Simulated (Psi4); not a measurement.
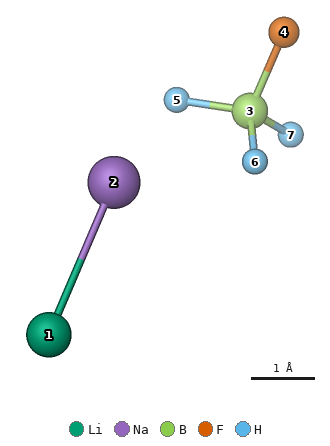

Figure 1. The structure (ball-and-stick view, seen at a tilt; atoms are numbered from 1 in the order of the input). Sticks mark near contacts.

## Interaction calculation, with input and output: LiNaBH₃F (charge −1) (part 1 of 2)

System: LiNaBH₃F, charge −1, SMILES [Li][Na].[BH3-]F.
Method: PBEh-3c/def2-mSVP, RKS (Psi4 1.11).

Input file (job.in):
```
memory 1.6 GB

molecule dimer {
  0 1
  Li     0.000000     0.000000    -1.405000
  Na     0.000000     0.000000     1.405000
  --
  -1 1
  B     -1.282520    -2.875820     4.374610
  F     -1.373680    -2.000890     5.523510
  H     -0.101960    -3.161480     4.198790
  H     -1.734370    -2.282140     3.399460
  H     -1.940540    -3.886930     4.605040
  symmetry c1
  no_reorient
  no_com
}


energy('pbeh-3c', bsse_type='nocp')
```

Run as:
```bash
psi4 job.in job.out -n 1
```

What the program printed:
```
Psi4 1.11 release

  //>>>>>>>>>>>>>>>>>>>>>>>>>>>>>>>>>>>//
  //   ManyBody Setup: N-Body Levels 2 //
  //<<<<<<<<<<<<<<<<<<<<<<<<<<<<<<<<<<<//

    Model chemistry "(auto)" (§A):          3
        Number of 1-body computations:      2 (nocp: 2, cp: 0, vmfc_compute: 0)
        Number of 2-body computations:      1 (nocp: 1, cp: 0, vmfc_compute: 0)

    -----------------------------------------------------------------------
                               Psi4 1.11 release

    h
    h
    h

    -----------------------------------------------------------------------

    Memory:     1.5 GiB
    Threads:    1
                ecpint, einsums, f̶o̶r̶t̶e̶, gauxc, gcp, g̶d̶m̶a̶, geometric, g̶p̶u̶_̶d̶f̶c̶c̶,
                i̶n̶t̶e̶g̶r̶a̶t̶o̶r̶x̶x̶, i̶p̶i̶, libefp, m̶d̶i̶, m̶p̶2̶d̶, m̶r̶c̶c̶, ooo,
                o̶p̶e̶n̶f̶e̶r̶m̶i̶o̶n̶p̶s̶i̶4̶, pcmsolver, p̶s̶i̶4̶f̶o̶c̶k̶c̶i̶, p̶s̶i̶x̶a̶s̶,
                p̶y̶e̶i̶n̶s̶u̶m̶s̶, r̶e̶s̶p̶, s̶i̶m̶i̶n̶t̶, s̶n̶s̶m̶p̶2̶,
                v̶2̶r̶d̶m̶_̶c̶a̶s̶s̶c̶f̶

   => Loading Basis Set <=

    Name: DEF2-MSVP
    Role: ORBITAL
    Keyword: BASIS

   => PBEH3C: Empirical Dispersion <=

        s6 =       1.000000
        s8 =       0.000000
        a1 =       0.486000
        a2 =       4.500000

         ---------------------------------------------------------
                                   SCF
                              RKS Reference
                        1 Threads,   1525 MiB Core
         ---------------------------------------------------------

  ==> Geometry <==

    Molecular point group: c1
    Full point group: C_inf_v

    Geometry (in Bohr), charge = 0, multiplicity = 1:

       Center              X                  Y                   Z               Mass
    ------------   -----------------  -----------------  -----------------  -----------------
         LI           0.000000000000     0.000000000000    -2.655065206268     7.016003436600
         NA           0.000000000000     0.000000000000     2.655065206268    22.989769282000

  Running in c1 symmetry.

  Rotational constants: A = ************  B =      0.28460  C =      0.28460 [cm^-1]
  Rotational constants: A = ************  B =   8532.17463  C =   8532.17463 [MHz]
  Nuclear repulsion =    6.214536637761680

  Charge       = 0
  Multiplicity = 1
  Electrons    = 14
  Nalpha       = 7
  Nbeta        = 7

  ==> Algorithm <==

  SCF Algorithm Type is DF.
  DIIS enabled.
  MOM disabled.
  Fractional occupation disabled.
  Guess Type is SAD.
  Energy threshold   = 1.00e-06
  Density threshold  = 1.00e-06
  Integral threshold = 1.00e-12

  ==> Primary Basis <==

  Basis Set: DEF2-MSVP
    Blend: DEF2-MSVP
    Number of shells: 12
    Number of basis functions: 24
    Number of Cartesian functions: 25
    Spherical Harmonics?: true
    Max angular momentum: 2

  ==> DFT Potential <==

   => LibXC <=

    Version 7.1.2

   => Composite Functional: PBEH3C <=

    PBE Hybrid based 3C composite method with a small basis set, gCP and D3(BJ)

    Deriv               =              1
    GGA                 =           TRUE
    Meta                =          FALSE

    Exchange Hybrid     =           TRUE
    MP2 Hybrid          =          FALSE

   => Exchange Functionals <=

    0.5800     XC_GGA_X_PBE

   => Exact (HF) Exchange <=

    0.4200               HF

   => Correlation Functionals <=

    1.0000     XC_GGA_C_PBE

   => LibXC Density Thresholds  <==

    XC_GGA_C_PBE:  1.00E-12
    XC_GGA_X_PBE:  1.00E-15

   => Molecular Quadrature <=

    Radial Scheme          =       TREUTLER
    Pruning Scheme         =           NONE
    Nuclear Scheme         =       TREUTLER

    Blocking Scheme        =         OCTREE
    BS radius alpha        =              1
    Pruning alpha          =              1
    Radial Points          =             75
    Spherical Points       =            302
    Total Points           =          43513
    Total Blocks           =            450
    Max Points             =            255
    Max Functions          =             24
    Weights Tolerance      =       1.00E-15

   => Loading Basis Set <=

    Name: (DEF2-MSVP AUX)
    Role: JKFIT
    Keyword: DF_BASIS_SCF

  ==> Integral Setup <==

  DFHelper Memory: AOs need 0.001 GiB; user supplied 1.090 GiB.
  SCF_SUBTYPE=INCORE selected. In-core MEM_DF algorithm will be used.
  Using in-core AOs.

  ==> MemDFJK: Density-Fitted J/K Matrices <==

    J tasked:                   Yes
    K tasked:                   Yes
    wK tasked:                   No
    Memory [MiB]:              1116
    Algorithm:                 Core
    Schwarz Cutoff:           1E-12
    Mask sparsity (%):       0.0000
    Fitting Condition:        1E-10

   => Auxiliary Basis Set <=

  Basis Set: (DEF2-MSVP AUX)
    Blend: DEF2-UNIVERSAL-JKFIT
    Number of shells: 51
    Number of basis functions: 163
    Number of Cartesian functions: 197
    Spherical Harmonics?: true
    Max angular momentum: 4

  Cached 100.0% of DFT collocation blocks in 0.027 [GiB].

  Minimum eigenvalue in the overlap matrix is 3.0791834814E-02.
  Reciprocal condition number of the overlap matrix is 9.1112947595E-03.
    Using symmetric orthogonalization.

  ==> Pre-Iterations <==

  SCF Guess: Superposition of Atomic Densities via on-the-fly atomic UHF (no occupation information).

   -------------------------
    Irrep   Nso     Nmo
   -------------------------
     A         24      24
   -------------------------
    Total      24      24
   -------------------------

  ==> Iterations <==

                           Total Energy        Delta E     RMS |[F,P]|

   @DF-RKS iter SAD:  -169.30177816297987   -1.69302e+02   0.00000e+00
   @DF-RKS iter   1:  -169.48679924545360   -1.85021e-01   1.53077e-03 ADIIS/DIIS
   @DF-RKS iter   2:  -169.48997426962137   -3.17502e-03   2.61486e-04 ADIIS/DIIS
   @DF-RKS iter   3:  -169.49005911025847   -8.48406e-05   7.27612e-05 DIIS
   @DF-RKS iter   4:  -169.49007115167359   -1.20414e-05   6.94002e-06 DIIS
   @DF-RKS iter   5:  -169.49007126093920   -1.09266e-07   9.39257e-07 DIIS
  Energy and wave function converged.

  ==> Post-Iterations <==

   Electrons on quadrature grid:
      Ntotal   =   13.9999998136 ; deviation = -1.864e-07

    Orbital Energies [Eh]
    ---------------------

    Doubly Occupied:

       1A    -38.925746     2A     -2.372301     3A     -2.120968
       4A     -1.245604     5A     -1.245292     6A     -1.245292
       7A     -0.150500

    Virtual:

       8A     -0.037572     9A      0.001210    10A      0.001210
      11A      0.015440    12A      0.064036    13A      0.069416
      14A      0.069416    15A      0.089730    16A      0.160850
      17A      0.284679    18A      0.284679    19A      0.308822
      20A      0.308822    21A      0.404416    22A      0.589789
      23A      0.589789    24A      0.657642

    Final Occupation by Irrep:
              A
    DOCC [     7 ]
    NA   [     7 ]
    NB   [     7 ]

  @DF-RKS Final Energy:  -169.49007126093920

   => Energetics <=

    Nuclear Repulsion Energy =              6.2145366377616797
    One-Electron Energy =                -250.1789914218516060
    Two-Electron Energy =                  83.8979338022928971
    DFT Exchange-Correlation Energy =      -9.4233961867364879
    Empirical Dispersion Energy =          -0.0001540924056841
    VV10 Nonlocal Energy =                  0.0000000000000000
    Total Energy =                       -169.4900712609392031

Computation Completed

Properties will be evaluated at   0.000000,   0.000000,   0.000000 [a0]

Properties computed using the SCF density matrix

 Multipole Moments:

 ------------------------------------------------------------------------------------
     Multipole            Electronic (a.u.)      Nuclear  (a.u.)        Total (a.u.)
 ------------------------------------------------------------------------------------

 L = 1.  Multiply by 2.5417464519 to convert [e a0] to [Debye]
 Dipole X            :          0.0000000            0.0000000            0.0000000
 Dipole Y            :          0.0000001            0.0000000            0.0000001
 Dipole Z            :        -21.1507217           21.2405217            0.0898000
 Magnitude           :                                                    0.0898000

 ------------------------------------------------------------------------------------

	total time  =          1 seconds =       0.02 minutes

    Psi4 run time: 0:00:00.66

    -----------------------------------------------------------------------
                               Psi4 1.11 release

    h
    h
    h

    -----------------------------------------------------------------------

    Memory:     1.5 GiB
    Threads:    1
                ecpint, einsums, f̶o̶r̶t̶e̶, gauxc, gcp, g̶d̶m̶a̶, geometric, g̶p̶u̶_̶d̶f̶c̶c̶,
                i̶n̶t̶e̶g̶r̶a̶t̶o̶r̶x̶x̶, i̶p̶i̶, libefp, m̶d̶i̶, m̶p̶2̶d̶, m̶r̶c̶c̶, ooo,
                o̶p̶e̶n̶f̶e̶r̶m̶i̶o̶n̶p̶s̶i̶4̶, pcmsolver, p̶s̶i̶4̶f̶o̶c̶k̶c̶i̶, p̶s̶i̶x̶a̶s̶,
                p̶y̶e̶i̶n̶s̶u̶m̶s̶, r̶e̶s̶p̶, s̶i̶m̶i̶n̶t̶, s̶n̶s̶m̶p̶2̶,
                v̶2̶r̶d̶m̶_̶c̶a̶s̶s̶c̶f̶

  ==> Geometry <==

    Molecular point group: c1
    Full point group: C1

    Geometry (in Bohr), charge = -1, multiplicity = 1:

       Center              X                  Y                   Z               Mass
    ------------   -----------------  -----------------  -----------------  -----------------
         B           -2.423611550422    -5.434512186114     8.266814805689    11.009305360000
         F           -2.595878984019    -3.781134107167    10.437921151228    18.998403162730
         H           -0.192676475752    -5.974331351112     7.934563158311     1.007825032230
         H           -3.277484300210    -4.312619579952     6.424048374449     1.007825032230
         H           -3.667089135496    -7.345233168826     8.702264396778     1.007825032230

  Running in c1 symmetry.

  Rotational constants: A =      0.95436  B =      0.01555  C =      0.01536 [cm^-1]
  Rotational constants: A =  28610.87825  B =    466.23996  C =    460.48114 [MHz]
  Nuclear repulsion =   30.284644022276641

  Charge       = -1
  Multiplicity = 1
  Electrons    = 18
  Nalpha       = 9
  Nbeta        = 9

  ==> Primary Basis <==

  Basis Set: DEF2-MSVP
    Blend: DEF2-MSVP
    Number of shells: 20
    Number of basis functions: 36
    Number of Cartesian functions: 38
    Spherical Harmonics?: true
    Max angular momentum: 2

   => Molecular Quadrature <=

    Radial Scheme          =       TREUTLER
    Pruning Scheme         =           NONE
    Nuclear Scheme         =       TREUTLER
```

Cost: the Psi4 run behind this (7 atoms in its input) took 6.3 s of wall time on one thread of Intel Xeon 6975P-C (Granite Rapids). The host was shared with other jobs, which can slow a run.
